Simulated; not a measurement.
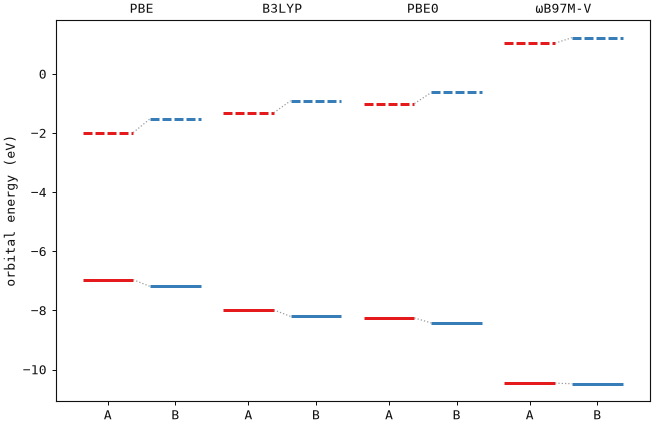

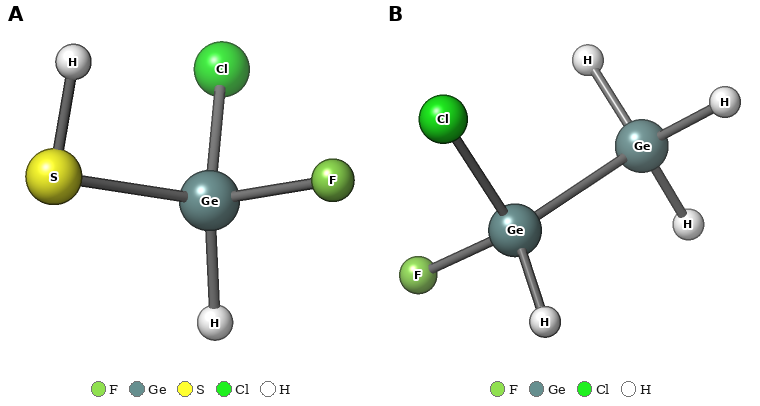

One change: A, GeH₂SClF (SMILES [F][Ge@@H]([SH])[Cl]), becomes B, Ge₂H₄ClF (SMILES [F][Ge@H]([Cl])[GeH3]). SH on Ge is replaced by GeH₃. HOMO (solid) and LUMO (dashed) computed in def2-TZVPP at PBE0-D4/def2-TZVP geometries, both minima by their frequencies, gas phase. Empty levels above zero depend strongly on the basis.

Q: What does the change do to HOMO and LUMO?

A: PBE: the HOMO falls by 0.23 eV, the LUMO rises by 0.47 eV, and the separation goes from 4.97 to 5.67 eV. B3LYP: the HOMO falls by 0.22 eV, the LUMO rises by 0.41 eV, and the separation goes from 6.67 to 7.30 eV. PBE0: the HOMO falls by 0.17 eV, the LUMO rises by 0.37 eV, and the separation goes from 7.25 to 7.80 eV. ωB97M-V: the HOMO falls by 0.02 eV, the LUMO rises by 0.19 eV, and the separation goes from 11.50 to 11.71 eV.

Q: Do the functionals agree on the effect?

A: They agree on the direction for both levels; the HOMO shift lies between −0.23 and −0.02 eV and the LUMO shift between 0.19 and 0.47 eV, while the separations themselves differ by up to 6.5 eV between functionals.
